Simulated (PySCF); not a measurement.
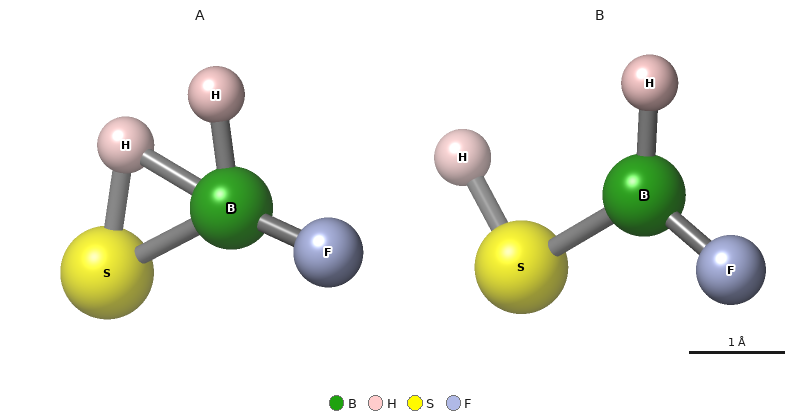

Two geometries of BH₂SF (started from a transition state, displaced along its imaginary mode), drawn at one scale. One is the start of a relaxation, the other its converged end. The picture is a ball-and-stick view, seen at a tilt.

Method: PySCF 2.14.0, RKS PBE0-D4/def2-TZVP, density fitting. 

Question: Which of the two is the end point?

Answer: Structure B is the relaxed one. Over 15 geometry steps the energy falls by 34.9 kcal/mol. An H atom moves most after the best rigid fit: 0.83 Å. By element the largest moves are H 0.83 Å, B 0.23 Å, S 0.20 Å, F 0.19 Å. Among the contacts that change: B–H 1.461 → 2.330 Å, H–S 1.390 → 1.342 Å, B–S 1.770 → 1.794 Å, B–F 1.306 → 1.322 Å. Among the angles between lasting bonds that change: B–S–H 53.4° → 94.9°, S–B–F 136.2° → 117.9°, H–B–S 107.7° → 122.5°. The run took 78 s on 4 threads of Arm Neoverse N1, on a shared host.
